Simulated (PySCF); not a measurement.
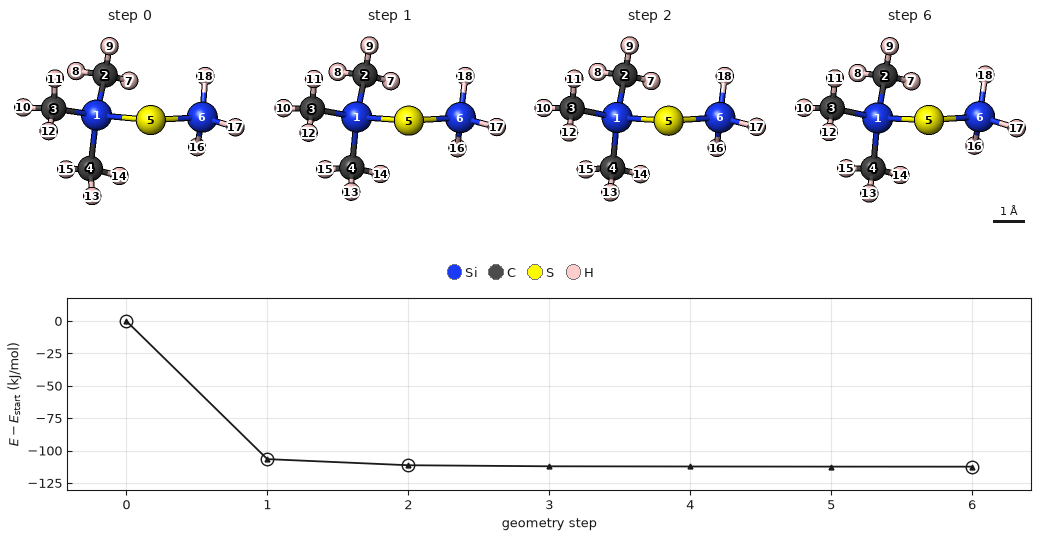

Frames of a relaxation of C3H12SSi2, marked on the history of the run. The picture is a ball-and-stick view, seen face on.

The start comes from GFN2-xTB. Its atoms were then displaced at random by about 0.03 Å.

Theory: PBE0-D3(BJ)/def2-SVP geometry optimisation, gas phase in PySCF. 

Q: What happens along the run?

A: After 6 geometry steps the energy has fallen by 112.3 kJ/mol. C4 moves most after the best rigid fit: 0.14 Å. By element the largest moves are C 0.14 Å, H 0.13 Å, Si 0.12 Å, S 0.11 Å. Among the contacts that change: C4–H15 0.965 → 1.102 Å, Si1–C4 1.989 → 1.875 Å, C4–H13 1.213 → 1.101 Å, Si1–S5 2.237 → 2.178 Å. Among the angles between lasting bonds that change: H13–C4–H14 96.0° → 108.1°, Si1–C3–H12 119.3° → 110.9°, H14–C4–H15 115.3° → 107.9°. From step 0 to 1: H13 moves most (0.15 Å), energy −106.5 kJ/mol. From step 1 to 2: H13 moves most (0.04 Å), energy −4.72 kJ/mol. From step 2 to 6: H16 moves most (0.11 Å), energy −1.10 kJ/mol.

The PBE0-D3(BJ)/def2-SVP geometry optimisation behind this (18 atoms in its input) took 80 s on one thread of Arm Neoverse V1, with a peak memory of 0.62 GiB. The host was shared with other jobs.
